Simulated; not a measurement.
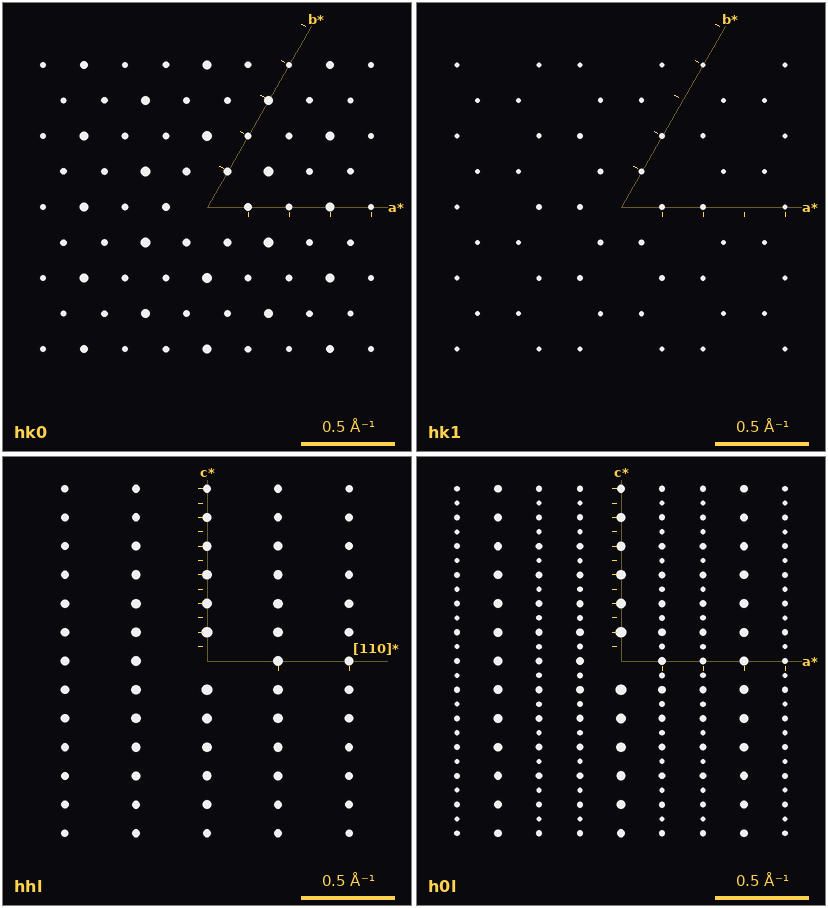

Four undistorted layers of reciprocal space, calculated for a single crystal (X-rays, kinematic |F|², B = 0.5 Å²). Tick marks count the reciprocal lattice steps of the conventional cell along each axis.

Q: What cell do the layers give?

A: a* = 0.222, b* = 0.222, c* = 0.078 Å⁻¹, γ* = 60°; the cell is hexagonal with a = 5.21 Å, c = 12.87 Å (hexagonal axes).

Q: List the systematic absences.

A: Reflections are present only under these conditions. hkl: no condition; hk0: no condition; h0l: no condition; hhl: l = 2n; 00l: l = 2n. The lattice is primitive (P). Further gaps, such as 0 3 1, 3 0 1, 3 0 3, come from atoms on special positions, not from the group's general conditions.

Q: Which space groups fit?

A: The intensities have Laue symmetry 6/mmm (the hk0 layer shows 6mm, hk1 shows 6mm). With these conditions the candidates are P6_3mc (No. 186), P-62c (No. 190), P6_3/mmc (No. 194). Diffraction geometry alone does not choose among them; the structure has P6_3/mmc. The compound is ThSb. Structure: the geometry relaxed at fixed volume with DFT PBEsol, scalar-relativistic, plane waves, PAW; the starting structure was generated, so it need not be a known form of this composition.

Cost: the PBEsol fixed-volume relaxation behind this (4 atoms in its input) needed 41 s of wall time on 4 threads (processor not recorded). The program was a development build.
